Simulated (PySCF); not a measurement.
Run report: MoOCl2, frequency calculation

- system: MoOCl2
- method: UKS-based PBE0, Mo def2-TZVP with ECP28, O def2-TZVP, Cl def2-TZVP; non-relativistic Hamiltonian with a scalar-relativistic core potential; density fitting (PySCF 2.14.0)

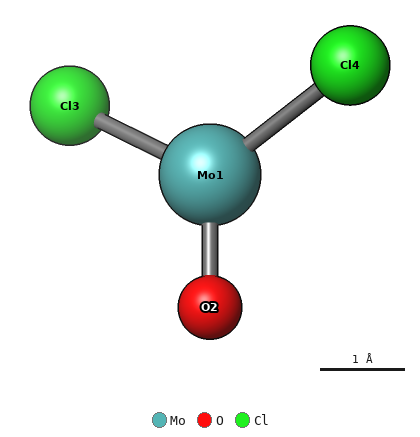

Figure 1. The structure (ball-and-stick view, seen at a tilt; atoms are numbered from 1 in the order of the input). Sticks mark near contacts. Bond lengths as drawn: Cl–Mo 2.26 Å and Mo–O 1.64 Å.

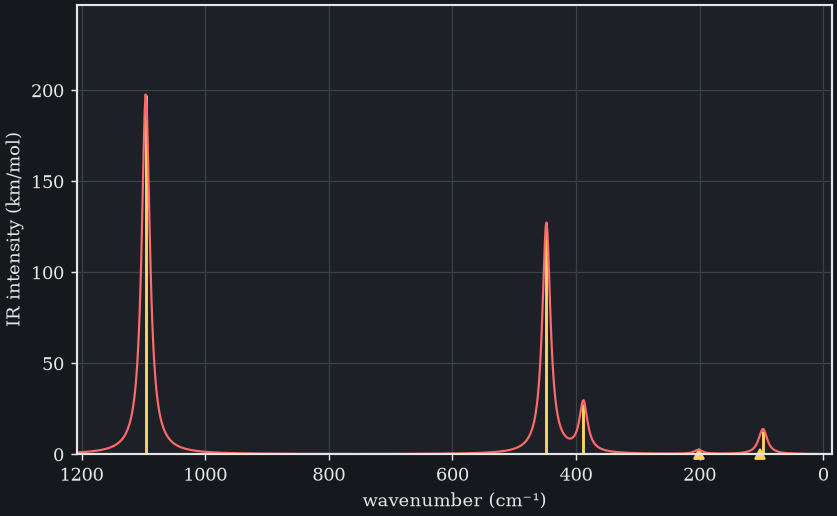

Figure 2. Harmonic infrared spectrum, unscaled: sticks (degenerate modes added up, dark ones marked on the axis) with a Lorentzian envelope of 16 cm⁻¹ full width, scaled to the tallest stick. 6 modes from 97 to 1096 cm⁻¹, none imaginary. The strongest line is at 1096 cm⁻¹ (198 km/mol). All modes, in cm⁻¹ (km/mol): 97 (12.7), 102 (1.6), 202 (2.2), 388 (27), 448 (127), 1096 (198).

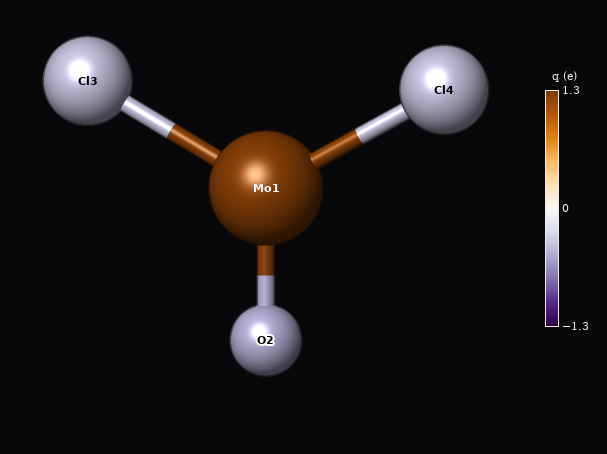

Figure 3. Mulliken charges, as the colour of each atom (ball-and-stick view, seen at a tilt; atoms are numbered from 1 in the order of the input; Mulliken charges depend strongly on the basis). By element: Mo +1.25, O −0.49 and Cl −0.38 e.

These pictures come from the run below.

The input:
```python
from pyscf import gto, scf, dft
mol = gto.M(atom='''
Mo    -0.000000     0.000005     0.278588
O     -0.000001     0.000034     1.921058
Cl    -1.965831    -0.000015    -0.827404
Cl     1.965832    -0.000015    -0.827401''',
    basis={'Mo': 'def2-TZVP', 'O': 'def2-TZVP', 'Cl': 'def2-TZVP'},
    ecp={'Mo': 'def2-TZVP'},
    charge=0, spin=0)
mf = dft.UKS(mol, xc='PBE0')
mf.grids.atom_grid = (75, 302)
aux = {'Mo': 'def2-universal-JKFIT', 'O': 'def2-universal-JKFIT', 'Cl': 'def2-universal-JKFIT'}
mf = mf.density_fit(auxbasis=aux)
mf.conv_tol = 1e-09
mf.diis_space = 10
mf.max_cycle = 60
mf.verbose = 4
mf.kernel()
```

The script is an equivalent of the set-up of the self-consistent field. The run itself was carried out by a driver, which started from the orbitals of the step before it where there was one and computed the further properties.

Command:
```bash
OMP_NUM_THREADS=4 python axn.py task.json out
```

Log:
```
init E= -1063.62786644099
  alpha nocc = 28  HOMO = -0.274041944770879  LUMO = -0.135137575717058
  beta  nocc = 28  HOMO = -0.27404089632655  LUMO = -0.135137575717058
  HOMO = -0.274040896327  LUMO = -0.135137575717  gap/eV = 3.77975
cycle= 1 E= -1063.62786644094  delta_E= 4.27e-11  |g|= 1.04e-05  |ddm|= 1.18e-05
  alpha nocc = 28  HOMO = -0.274044544715529  LUMO = -0.135140481526459
  beta  nocc = 28  HOMO = -0.274043513994735  LUMO = -0.135140481526459
  HOMO = -0.274043513995  LUMO = -0.135140481526  gap/eV = 3.77974
cycle= 2 E= -1063.62786644076  delta_E= 1.84e-10  |g|= 2.21e-05  |ddm|= 2.33e-05
  alpha nocc = 28  HOMO = -0.274043133526149  LUMO = -0.135138915730912
  beta  nocc = 28  HOMO = -0.274042108410239  LUMO = -0.135138915730912
  HOMO = -0.27404210841  LUMO = -0.135138915731  gap/eV = 3.77975
cycle= 3 E= -1063.62786644099  delta_E= -2.34e-10  |g|= 4.27e-06  |ddm|= 1.52e-05
  alpha nocc = 28  HOMO = -0.274042829319665  LUMO = -0.135138586935766
  beta  nocc = 28  HOMO = -0.27404180843058  LUMO = -0.135138586935766
  HOMO = -0.274041808431  LUMO = -0.135138586936  gap/eV = 3.77975
cycle= 4 E= -1063.627866441  delta_E= -3.87e-12  |g|= 1.62e-07  |ddm|= 2e-06
  alpha nocc = 28  HOMO = -0.274042846994918  LUMO = -0.135138616254592
  beta  nocc = 28  HOMO = -0.274041843423036  LUMO = -0.135138616254592
  HOMO = -0.274041843423  LUMO = -0.135138616255  gap/eV = 3.77975
Extra cycle  E= -1063.627866441  delta_E= -2.27e-12  |g|= 2.13e-07  |ddm|= 7.29e-07
converged SCF energy = -1063.627866441  <S^2> = 0.94442427  2S+1 = 2.1857944
```

Summary:

| quantity | value |
| --- | --- |
| outcome | converged |
| total energy | −1063.627866 hartree |
| ⟨S²⟩ | 0.944 |
| HOMO | −7.46 eV |
| LUMO | −3.68 eV |
| zero-point energy | 0.005315 hartree |
| dipole moment | 0.12 D |
| wavenumbers, lowest and highest | 97 and 1096 cm⁻¹ |
| hardware | 4 threads of Intel Xeon @ 2.50GHz (Skylake/Cascade Lake), 16 GiB of memory available, shared host |
| wall time | 2.1 min (CPU time 7.2 min) |
| peak memory | 1.8 GiB |

Notes:

Checks after the run noted: the SCF density has lower symmetry than the nuclear frame; spin contamination. ⟨S²⟩ is 0.94 against 0.00 for a pure state: the solution is spin-contaminated.
